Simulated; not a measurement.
**ScAs (model cell, started as CsCl type): a soft mode frozen in**

Aim: this structure of ScAs (model cell, started as CsCl type) is to be tested for unstable modes, and one is followed downhill.

Calculated with an electronic-structure code; DFT PBE, scalar-relativistic, plane waves, PAW; PAW set soft_1.

The structure was built from a prototype and need not be the compound's stable phase.

### Step 1. Starting point

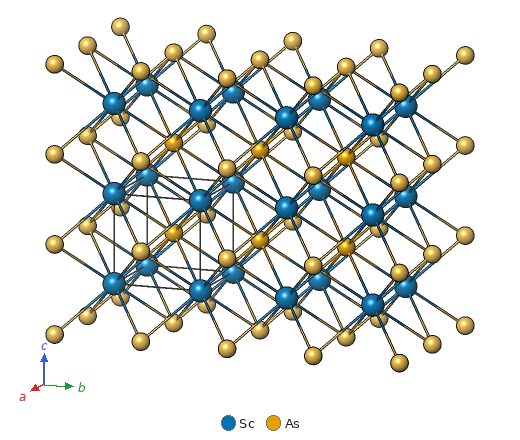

Start, viewed slightly off an axis; scandium blue, arsenic orange. 1×3×2 cells are drawn. Some periodic images of atoms are drawn too.

### Step 2. The dispersion

The cell comes from relaxations at this level that are not shown. Stability and thermal properties need the whole zone. Linear response on a 4×4×4 q mesh gives force constants as far as a supercell of that size would.

The input, input.yaml:

```yaml
crystal:
  lattice:
    - [3.3902362257, 0.0, 0.0]
    - [0.0, 3.3902362257, 0.0]
    - [0.0, 0.0, 3.3902362257]
  atoms:
    - { symbol: Sc, position: [0.0, 0.0, 0.0] }
    - { symbol: As, position: [0.5, 0.5, 0.5] }
kpoints:
  mp_grid: { grid: [12, 12, 12] }
hamiltonian:
  xc: pbe
  pseudopotentials: { kind: paw, paw: { folder: soft_1 } }
scf:
  occupations: { method: methfessel_paxton, width: 0.2 }
output:
  eigenvalues: true
phonons:
  method: dfpt
  qmesh: [4, 4, 4]
  temperatures: { t_max: 1000, t_step: 50 }
  qpath:
    path:
      - [[0.0, 0.0, 0.0], [0.0, 0.5, 0.0], [0.5, 0.5, 0.0], [0.0, 0.0, 0.0], [0.5, 0.5, 0.5], [0.0, 0.5, 0.0]]
      - [[0.5, 0.5, 0.5], [0.5, 0.5, 0.0]]
    npoints: 10
```

Launch:

```sh
dft run input.yaml --threads 4 --pin off --max-ram 10240MiB --backend cpu --events-out ev --progress --plain --runs-dir out
```

Numbers of over 12 decimals in the logs are rounded to 6 here.

The log of the run:

```text
Engine: dft, aarch64-unknown-linux-gnu
Pseudopotentials: kind: paw
Pseudopotential: Sc, paw, valence charge 11, recommended cutoff 420 eV (normal), soft_1/Sc.paw
Pseudopotential: As, paw, valence charge 15, recommended cutoff 420 eV (normal), soft_1/As.paw
Functional definition: PBE
  parameter kappa = 0.804
  parameter beta = 0.066725
  exchange = pbe_x(kappa = kappa, mu = beta*pi^2/3)
  correlation = pbe_c(beta = beta)
Crystal: 2 atoms, lattice volume = 38.966 Å³
Basis set: ecut = 420 eV, 751 PW (Γ), exchange–correlation on 48×48×48 points (8 copies of the dense FFT grid, shifted against one another)
Bands: 17, of which v1, the nominal top of the filled ones, is band 13 counted from 1 (12 counted from 0)
Symmetry: 48 space group operations
k-points: 84 of 1728
Non-local potential: Sc, projectors of the file, l = 0: 3, l = 1: 2, l = 2: 3, l = 3: 1
Non-local potential: As, projectors of the file, l = 0: 2, l = 1: 2, l = 2: 3, l = 3: 1
PAW form: soft (Blöchl's): semilocal exchange-correlation on the pseudo side does not see the compensation charge
PAW one-centre angular grid: Sc, 590 points (default); XC on 64 Gauss nodes
PAW one-centre angular grid: As, 590 points (default); XC on 64 Gauss nodes
Initial density: superposition of atomic densities (chi_scale 0.1, normalization cell, long waves kept (reshape's long-wave potential 0.00 eV rms))
Initial wavefunctions: pseudopotential atomic-orbital guess
Functional: x = pbe(κ = 0.804, μ = 0.219515), c = pbe(β = 0.066725)
SCF iter   1: F=—  HF=-6994.049105 eV  |F-HF|=—  |Δ(HF+E_count)|=         —  Δρ=4.68e-2  dr2=1.43e0  ethr=3.10e-3  ⟨swp⟩=5.0  Hψ=5850  notcnv=0
preconditioner: auto → none  [metal: Δε(μ)=0.005 eV  Ē_g=5.938 eV  σ=0.200 eV  W_gap=0.02  n_scr=6 (ndim 8)  ℏωp=16.8 eV  f_vac=0.000  D(μ)=3.20/eV (n_scr^D=32)  sad-step TF]
SCF iter   2: F=—  HF=-6993.856387 eV  |F-HF|=—  |Δ(HF+E_count)|=   1.93e-1  S|Δr|=    0.00e0  Δρ=2.90e-2  dr2=5.68e-1  ethr=3.10e-3  ⟨swp⟩=2.0  Hψ=2354  notcnv=0
SCF iter   3: F=—  HF=-6993.742599 eV  |F-HF|=—  |Δ(HF+E_count)|=   1.14e-1  S|Δr|=    0.00e0  Δρ=2.91e-3  dr2=3.18e-3  ethr=2.18e-3  ⟨swp⟩=2.4  Hψ=2326  notcnv=0
SCF iter   4: F=—  HF=-6993.737786 eV  |F-HF|=—  |Δ(HF+E_count)|=   4.81e-3  S|Δr|=    0.00e0  Δρ=1.38e-3  dr2=4.96e-4  ethr=1.22e-5  ⟨swp⟩=2.0  Hψ=2636  notcnv=0
SCF iter   5: F=—  HF=-6993.738312 eV  |F-HF|=—  |Δ(HF+E_count)|=   5.26e-4  S|Δr|=    0.00e0  Δρ=5.05e-4  dr2=8.43e-5  ethr=1.91e-6  ⟨swp⟩=3.0  Hψ=2838  notcnv=0
SCF iter   6: F=—  HF=-6993.738270 eV  |F-HF|=—  |Δ(HF+E_count)|=   4.16e-5  S|Δr|=    0.00e0  Δρ=1.02e-4  dr2=2.69e-6  ethr=3.24e-7  ⟨swp⟩=2.0  Hψ=2540  notcnv=0
SCF iter   7: F=—  HF=-6993.738272 eV  |F-HF|=—  |Δ(HF+E_count)|=   2.00e-6  S|Δr|=    0.00e0  Δρ=8.46e-6  dr2=1.71e-8  ethr=1.04e-8  ⟨swp⟩=2.9  Hψ=2697  notcnv=0
SCF iter   8: F=—  HF=-6993.738272 eV  |F-HF|=—  |Δ(HF+E_count)|=   1.44e-9  S|Δr|=    0.00e0  Δρ=5.88e-7  dr2=1.06e-10  ethr=6.57e-11  ⟨swp⟩=2.9  Hψ=2648  notcnv=0
SCF iter   9: F=-6993.738272 eV  HF=-6993.738272 eV  |F-HF|=9.09e-13  |Δ(HF+E_count)|=  8.37e-11  S|Δr|=    0.00e0  Δρ=2.74e-8  dr2=1.99e-13  ethr=1.00e-12  ⟨swp⟩=5.1  Hψ=6054  notcnv=0
the search or the solves at the SCF's close seem to have found levels that the self-consistency loop had missed (the run counts 1). By its estimate they hold under 1e-12 electrons; where the run keeps them, the occupations were computed again with them
SCF 1 converged in 9 iterations: F = -6993.738272 eV  dr2 = 1.99e-13
  greatest PAW one-centre occupation: 0.999 electrons in one spin orbital (limit 2), on the As atom at site 1 (counted from 0), in its partial waves of l = 2
Initial density: read from a saved state, or passed on in memory by an earlier SCF of this step, an earlier step, the calling program or the single point that the run made first
iter 1 solved again at ethr=1.95e-8 eV; its pass at ethr=3.10e-3 eV (dr2=5.08e-6 eV) is discarded
SCF iter   1: F=—  HF=-6993.738271 eV  |F-HF|=—  |Δ(HF+E_count)|=         —  Δρ=3.39e-7  dr2=2.12e-11  ethr=1.95e-8  ⟨swp⟩=2.9  Hψ=9774  notcnv=0
eigensolver tolerance schedule: the retry pair's looser diagonalisation over-reported the residual by 240026.83 of it (diagonalisation noise at an unbounded share of the residual, at the tolerance the schedule requests for it); recorded, not acted on — ethr = c·dr2/N_el stays at c = 1.0e-1
preconditioner: auto → none  [metal: Δε(μ)=0.032 eV  Ē_g=6.451 eV  σ=0.200 eV  W_gap=0.14  n_scr=6 (ndim 8)  ℏωp=16.8 eV  f_vac=0.000  D(μ)=1.79/eV (n_scr^D=18)]
SCF iter   2: F=—  HF=-6993.738272 eV  |F-HF|=—  |Δ(HF+E_count)|=   1.16e-6  S|Δr|=    0.00e0  Δρ=2.34e-7  dr2=1.26e-11  ethr=1.00e-12  ⟨swp⟩=2.8  Hψ=2831  notcnv=0
SCF iter   3: F=-6993.738272 eV  HF=-6993.738272 eV  |F-HF|=7.28e-12  |Δ(HF+E_count)|=  3.64e-12  S|Δr|=    0.00e0  Δρ=1.29e-7  dr2=3.55e-12  ethr=1.00e-12  ⟨swp⟩=2.5  Hψ=3226  notcnv=0
SCF 2 converged in 3 iterations: F = -6993.738272 eV  dr2 = 3.55e-12
phonons: the bands overlap, so this run is a metal and interpolates without the dipole-dipole term. If the crystal is really an insulator or semiconductor, its LO-TO splitting is missing
NSCF: frozen V_eff on 84 k-points
NSCF: frozen V_eff on 196 k-points
DFPT response loops at q = (0, 0, 0) (fractional): preconditioner auto → Kerker (q_TF=auto, 2.550 Å⁻¹) (partly filled bands, converged f_vac=0.000); β = 1.00, the filter's whole step (`scf.mixing.beta` (0.50) is not read by the response loops under this deck's `scf.mixing.preconditioner`; to damp them name `kerker` or `kerker_dos`, under which they read `scf.mixing.beta`, and type it under 1.00, their step now; both keys bind the ground state too); Broyden in place of MSR1
NSCF: frozen V_eff on 1176 k-points
DFPT response loops at q = (0, 0, 0.25) (fractional): mixed as the last ones told, above
NSCF: frozen V_eff on 686 k-points
DFPT response loops at q = (0, 0, -0.5) (fractional): mixed as the last ones told, above
NSCF: frozen V_eff on 2016 k-points
DFPT response loops at q = (0, 0.25, 0.25) (fractional): mixed as the last ones told, above
NSCF: frozen V_eff on 1176 k-points
DFPT response loops at q = (0, 0.25, -0.5) (fractional): mixed as the last ones told, above
NSCF: frozen V_eff on 686 k-points
DFPT response loops at q = (0, -0.5, -0.5) (fractional): mixed as the last ones told, above
NSCF: frozen V_eff on 1872 k-points
DFPT response loops at q = (0.25, 0.25, 0.25) (fractional): mixed as the last ones told, above
NSCF: frozen V_eff on 2016 k-points
DFPT response loops at q = (0.25, 0.25, -0.5) (fractional): mixed as the last ones told, above
NSCF: frozen V_eff on 1176 k-points
DFPT response loops at q = (0.25, -0.5, -0.5) (fractional): mixed as the last ones told, above
NSCF: frozen V_eff on 392 k-points
DFPT response loops at q = (-0.5, -0.5, -0.5) (fractional): mixed as the last ones told, above
SCF converged after 9 iterations
Stability not checked: this state was not tested for a lower state beside it, because cold or Methfessel-Paxton smearing, or corrected tetrahedra, fill the levels in a way that the test cannot read (fill_not_monotonic; see scf.lower_state_search)
Free energy (F): -6993.738272 eV
Harris-Foulkes:  -6993.738272 eV  (|F-HF|=9.09e-13)
Internal energy: -6993.739837 eV  (E = F + TS)
E sigma→0 (E₀):  -6993.738664 eV
Entropy (-TS):   0.001565 eV (0.783 meV/atom)
Fermi energy:    11.942920 eV
--- Per-component energies (eV) ---
  E_band       = -347.852992
  E_kinetic    = 306.360574
  E_local      = -2544.623522  (includes V_loc(G=0)·N_el)
  E_nonlocal   = -250.652877
  E_hartree    = 1303.693463
  E_xc         = -157.453402
  E_vxc        = -180.915714  (∫ρ·V_xc dr)
  E_paw        = -3004.211859  (= ΣΔE_a)
  E_vpaw       = -285.408410  (= ΣTr[D̂ρ^β])
  E_aug_tail   = 0.000047  (compensation charges beyond the density's cutoff)
  E_ewald      = -2646.852261
  E_smearing   = 0.001565  (= −TS)
  E_closure    = -0.000000  (closes the sum)
  Σ components = -6993.738272   (vs F -6993.738272, Δ=0.00e0)
--- Band table (eV; the first three rows and the last of 84) ---
  k-point 0: bands = [... 9 lower, -0.4392, 11.2674, 11.2674, 12.3125, 12.3125, 12.3125, 14.3139, 14.3139]
  k-point 1: bands = [... 9 lower, -0.3642, 10.6998, 11.3103, 12.1928, 12.1928, 12.4652, 14.3250, 14.4899]
  k-point 2: bands = [... 9 lower, -0.1469, 9.5309, 11.4324, 11.9256, 11.9256, 12.8491, 14.3555, 14.9295]
  k-point 83: bands = [... 9 lower, 3.2478, 7.7583, 7.7583, 7.7583, 15.0178, 15.0178, 15.0178, 15.2683]
--- Phonons (Γ-DFPT): 2 representative perturbations + reference (Σ response iterations 6) ---
  ASR residual: 1.250e-5 → 0.000e0 eV/Å²; symmetrization residual: 2.035e-6 eV/Å²
  ASR residual per site (eV/Å²): 1.25e-5 3.73e-6
  Γ frequencies (cm⁻¹): 0.00 0.00 0.00 116.77 116.77 116.77
--- Phonons (arbitrary-q DFPT): 10 irreducible q on the 4×4×4 mesh ---
  q = [0.0000, 0.0000, 0.0000] (star 1, of the zone-centre solve; hermiticity 2.89e-6, symmetrization 3.55e-11): -0.00 -0.00 0.00 116.77 116.77 116.77
  q = [0.0000, 0.0000, 0.2500] (star 6, 4 solved perturbations in 1848 linear systems a pass and spin channel, the states on 588 of 1728 k-point pairs; hermiticity 1.04e-6, symmetrization 2.09e-12): -94.59 -94.59 86.82 86.82 119.13 151.48
  q = [0.0000, 0.0000, -0.5000] (star 3, 4 solved perturbations in 1078 linear systems a pass and spin channel, the states on 343 of 1728 k-point pairs; hermiticity 1.07e-8, symmetrization 5.76e-9): -139.42 -139.42 51.98 51.98 158.23 192.89
  q = [0.0000, 0.2500, 0.2500] (star 12, 4 solved perturbations in 3108 linear systems a pass and spin channel, the states on 1008 of 1728 k-point pairs; hermiticity 4.14e-7, symmetrization 4.26e-13): -97.35 84.62 88.73 98.66 120.75 172.13
  q = [0.0000, 0.2500, -0.5000] (star 12, 6 solved perturbations on 588 of 1728 k-point pairs; hermiticity 6.76e-7, symmetrization 5.73e-8): -103.44 27.87 89.01 103.07 153.55 200.51
  q = [0.0000, -0.5000, -0.5000] (star 3, 4 solved perturbations in 1078 linear systems a pass and spin channel, the states on 343 of 1728 k-point pairs; hermiticity 6.27e-7, symmetrization 1.45e-11): -138.86 -104.26 79.62 79.62 199.39 199.39
  q = [0.2500, 0.2500, 0.2500] (star 8, 2 solved perturbations on 936 of 1728 k-point pairs; hermiticity 1.00e-7, symmetrization 8.51e-12): 75.82 75.82 101.54 137.63 145.54 145.54
  q = [0.2500, 0.2500, -0.5000] (star 12, 4 solved perturbations in 3108 linear systems a pass and spin channel, the states on 1008 of 1728 k-point pairs; hermiticity 9.19e-7, symmetrization 2.63e-8): 68.41 78.72 100.41 111.86 154.73 199.72
  q = [0.2500, -0.5000, -0.5000] (star 6, 4 solved perturbations in 1848 linear systems a pass and spin channel, the states on 588 of 1728 k-point pairs; hermiticity 4.87e-7, symmetrization 2.87e-9): 70.58 105.85 105.85 115.17 189.45 189.45
  q = [-0.5000, -0.5000, -0.5000] (star 1, 2 solved perturbations on 196 of 1728 k-point pairs; hermiticity 3.96e-10, symmetrization 1.98e-10): 114.85 114.85 114.85 174.89 174.89 174.89
  sum rule: each row above includes the acoustic sum rule's correction from the zone centre's row sums; it moved no ω² by more than (0.27 cm⁻¹)²
  mesh force constants: q→R imaginary residual 2.79e-18; ASR residual 1.250e-5 → 0.000e0 eV/Å²; symmetrization residual 2.665e-15 eV/Å²
  interpolated dispersion: 62 rows × 6 modes
  density of states and harmonic sums: on the 20×20×20 q-mesh, interpolated from the force constants of a 4×4×4 supercell (no non-analytic term)
  largest difference from the sums on the solved wave vectors: F 5.67e-2 eV, S 8.28e-5 and C_V 2.61e-5 eV/K
  zero-point energy: 0.036722 eV/cell   skipped modes (ω ≤ 0): 320, of them read as no rigid motion or as one in doubt: 317 (1.099e0 modes/cell left out, lowest -139.42 cm⁻¹)   left out of the sums: 1.83e-1 of the cell's modes: C_V's classical limit lies that fraction below 3 k_B per atom; for a crystal, a wire or a layer, F and S can be off by more, and a phonons.interpolated_qmesh denser along its periods is the remedy for the sampling
```

Elapsed: 3.6 min, on 4 threads of Arm Neoverse V2, shared host; peak memory 1.9 GiB.

Numbers from this step:

| Quantity | Value |
| --- | --- |
| volume per atom | 19.48 Å³ |
| gap on the k-mesh | 0 eV |
| sum-rule residual before enforcement | 1.25e-5 eV/Å² |
| lowest frequency on the path | -139.4 cm⁻¹ |
| point group | m-3m |
| highest frequency on the path or at a solved wavevector | 201.6 cm⁻¹ |
| highest optical mode at the zone centre (no LO-TO term) | 116.8 cm⁻¹ |
| lowest optical zone-centre mode | 116.8 cm⁻¹ |
| lowest mode on the q mesh (acoustic modes at Γ apart) | -139.4 cm⁻¹ |

Frequencies (cm⁻¹) solved at each irreducible wavevector; negative means imaginary. Frequencies by wavevector, by row:

```tsv
q in reciprocal lattice units	star	mode 1	mode 2	mode 3	mode 4	mode 5	mode 6
0 0 0	1	0	0	0	116.8	116.8	116.8
0 0 0.25	6	-94.6	-94.6	86.8	86.8	119.1	151.5
0 0 -0.5	3	-139.4	-139.4	52	52	158.2	192.9
0 0.25 0.25	12	-97.3	84.6	88.7	98.7	120.8	172.1
0 0.25 -0.5	12	-103.4	27.9	89	103.1	153.6	200.5
0 -0.5 -0.5	3	-138.9	-104.3	79.6	79.6	199.4	199.4
0.25 0.25 0.25	8	75.8	75.8	101.5	137.6	145.5	145.5
0.25 0.25 -0.5	12	68.4	78.7	100.4	111.9	154.7	199.7
0.25 -0.5 -0.5	6	70.6	105.8	105.8	115.2	189.4	189.4
-0.5 -0.5 -0.5	1	114.8	114.8	114.8	174.9	174.9	174.9
```

Interpolated from a 4×4×4 q mesh. The phonon branches at the labelled points (cm⁻¹):

```tsv
point	branch 1	branch 2	branch 3	branch 4	branch 5	branch 6
Γ	0	0	0	117	117	117
X	-139	-139	52	52	158	193
M	-139	-104	80	80	199	199
Γ	0	0	0	117	117	117
R	115	115	115	175	175	175
X	-139	-139	52	52	158	193
jump to R	115	115	115	175	175	175
M	-139	-104	80	80	199	199
```

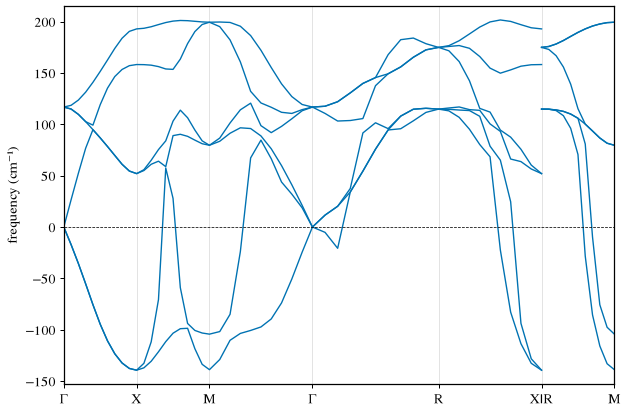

Phonon branches along the path.

Symmetry leaves 10 wavevectors to solve. The lowest mode among them, the acoustic zeros apart, lies at q = (0, 0, -0.5) and is imaginary, 139.4i cm⁻¹, so the energy falls along it.

### Step 3. The mode frozen in, largest atomic shift 0 Å

The mode followed lies at q = (0, -0.5, -0.5) with frequency 138.9i cm⁻¹, one of the unstable modes though not the softest. At small amplitude the distorted cell has space group no. 129 by a symmetry search on the positions. The undistorted cell that holds it gives the zero of energy on the same k mesh.

System of this step: ScAs (model cell, started as CsCl type). The structure is cubic, space group Pm-3m (No. 221). Conventional cell: a = 3.390 Å, b = 3.390 Å, c = 3.390 Å, α = 90.00°, β = 90.00°, γ = 90.00°. Nearest to Sc lie 8 As at 2.94 Å. Nearest to As lie 8 Sc at 2.94 Å. Farther neighbours are not listed.

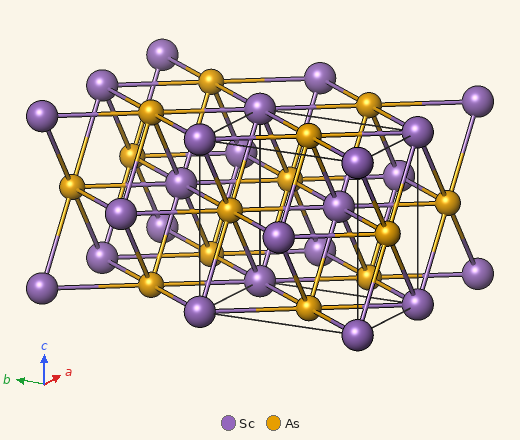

The cell of this step (scandium purple, arsenic orange). 2×2×1 cells are drawn. Some periodic images of atoms are drawn too.

input.yaml, the sections that differ from step 2:

```yaml
crystal:
  lattice:
    - [-3.3902362257, 0.0, 0.0]
    - [0.0, -3.3902362257, -3.3902362257]
    - [0.0, -3.3902362257, 3.3902362257]
  atoms:
    - { symbol: Sc, position: [0.0, 0.5, 0.5] }
    - { symbol: Sc, position: [0.0, 0.0, 0.0] }
    - { symbol: As, position: [0.5, 0.0, 0.5] }
    - { symbol: As, position: [0.5, 0.5, 0.0] }
kpoints:
  mp_grid: { grid: [12, 10, 10] }
output:
  forces: true
  stress: true
  eigenvalues: true
# hamiltonian, scf: as in step 2
# phonons: removed
```

The log of the run:

```text
[...]
Crystal: 4 atoms, lattice volume = 77.933 Å³
Basis set: ecut = 420 eV, 1519 PW (Γ), exchange–correlation on 48×72×72 points (8 copies of the dense FFT grid, shifted against one another)
Bands: 32, of which v1, the nominal top of the filled ones, is band 26 counted from 1 (25 counted from 0)
Symmetry: 32 space group operations
[...]
k-points: 147 of 1200
[...]
k-point 0: bands = [... 22 lower, 11.1478, 11.2646, 11.2656, 12.3130, 12.3142, 12.3142, 13.2722, 13.2722, ... 2 higher]
  k-point 1: bands = [... 22 lower, 10.9911, 11.1421, 11.3178, 12.0915, 12.2276, 12.5803, 12.9713, 13.2954, ... 2 higher]
  k-point 2: bands = [... 22 lower, 10.4946, 10.6109, 11.6967, 11.9446, 12.0478, 12.5404, 13.0524, 13.3633, ... 2 higher]
  k-point 146: bands = [... 22 lower, 8.1070, 8.1070, 11.1451, 11.1451, 13.2709, 13.2709, 13.2725, 13.2725, ... 2 higher]
[key lines of the parts left out:]
SCF converged after 8 iterations
Free energy (F): -13987.480496 eV
Fermi energy:    11.941862 eV
P = ⅓ Tr σ = -0.0003 GPa (-0.003 kbar)
```

Run time: 4 s. Hardware: 4 threads; peak memory 0.57 GiB.

Numbers from this step:

```
pressure                         : -3.14e-4 GPa
energy from the undistorted cell : 0 meV/atom
```

The run ends at a pressure of 0.00 GPa.

### Step 4. The mode frozen in, largest atomic shift 0.32 Å

The atoms are moved along the unstable eigenvector, the largest shift by 0.32 Å, with the cell fixed.

input.yaml, as its differences from that of step 3:

```diff
@@ -8,4 +8,4 @@
     - { symbol: Sc, position: [0.0, 0.0, 0.0] }
-    - { symbol: As, position: [0.5, 0.0, 0.5] }
-    - { symbol: As, position: [0.5, 0.5, 0.0] }
+    - { symbol: As, position: [0.4056112971, 0.0, 0.5] }
+    - { symbol: As, position: [0.5943887029, 0.5, 0.0] }
 kpoints:
```

The log of the run:

```text
[...]
Crystal: 4 atoms, lattice volume = 77.933 Å³
Basis set: ecut = 420 eV, 1519 PW (Γ), exchange–correlation on 48×72×72 points (8 copies of the dense FFT grid, shifted against one another)
Bands: 32, of which v1, the nominal top of the filled ones, is band 26 counted from 1 (25 counted from 0)
Symmetry: 16 space group operations
[...]
k-points: 147 of 1200
[...]
k-point 0: bands = [... 22 lower, 10.7116, 11.1733, 11.2190, 11.7076, 11.7076, 12.5436, 13.8838, 13.8838, ... 2 higher]
  k-point 1: bands = [... 22 lower, 10.6251, 10.8669, 11.3281, 11.5885, 12.0485, 12.4850, 13.4496, 13.9156, ... 2 higher]
  k-point 2: bands = [... 22 lower, 10.2408, 10.3628, 11.4855, 11.6676, 12.3440, 12.5172, 12.9844, 14.0085, ... 2 higher]
  k-point 146: bands = [... 22 lower, 8.2464, 8.2464, 10.4699, 10.4699, 13.1948, 13.1948, 13.2679, 13.2679, ... 2 higher]
[key lines of the parts left out:]
SCF converged after 8 iterations
Free energy (F): -13987.648383 eV
Fermi energy:    11.898694 eV
P = ⅓ Tr σ = 2.3879 GPa (23.879 kbar)
```

It took 4 s on 4 threads; peak memory 0.58 GiB.

Numbers from this step:

| Quantity | Value |
| --- | --- |
| pressure | 2.388 GPa |
| energy from the undistorted cell | -41.71 meV/atom |

The energy, extrapolated to zero smearing, is -41.71 meV/atom against the undistorted cell.

The run ends at a pressure of 2.39 GPa, with forces up to 0.12 eV/Å.

### Step 5. Energy along the mode, all amplitudes (two of the runs are shown above)

An imaginary frequency means negative curvature, so the energy should fall and then rise again as anharmonic terms take over.

This step gave:

- depth at the lowest point sampled: 41.71 meV/atom
- largest atomic shift at that point: 0.32 Å

The energy from the parent by largest atomic shift:

```tsv
largest atomic shift (Å)	energy from the parent (meV/atom)
0.000	0
0.040	-1.99
0.080	-7.21
0.140	-17.7
0.220	-31.0
0.320	-41.7
0.450	-39.8
0.600	-9.76
```

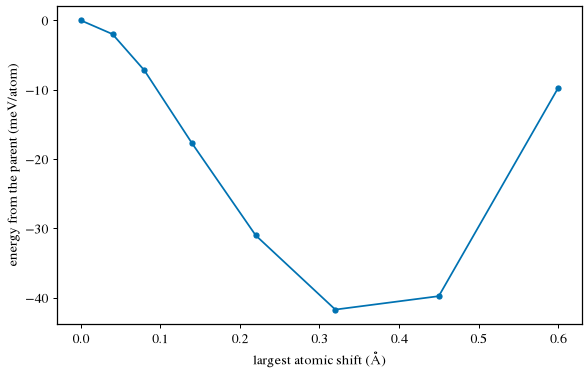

Energy from the parent against largest atomic shift.

Displacement at unit largest shift by atom:

```tsv
atom	x (Å)	y (Å)	z (Å)	size
Sc1	0.00	0.00	0.00	0.00
Sc2	0.00	0.00	0.00	0.00
As3	1.00	0.00	0.00	1.00
As4	-1.00	0.00	0.00	1.00
```

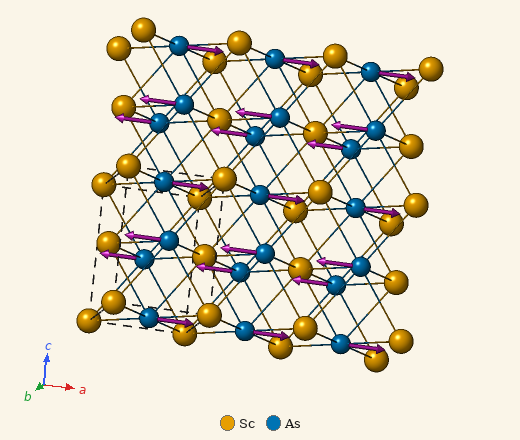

Displacement at unit largest shift as arrows, the longest 1 Å. 3×1×2 cells are drawn. Some periodic images of atoms are drawn too.

The lowest of the steps tried is at 0.32 Å, 41.7 meV/atom below the parent; the bottom of the well need not coincide with a step.

[end of part 1 of 2]

[Logs are printed without paths, hosts, clocks, repeated set-up lines and the standing remarks that a program may print on its own settings, such as how far it seeks lower states.]

[Hosts, paths, dates, database ids (printed as entryN), source tags and the programs' standing remarks are cut or masked in the printed files.]
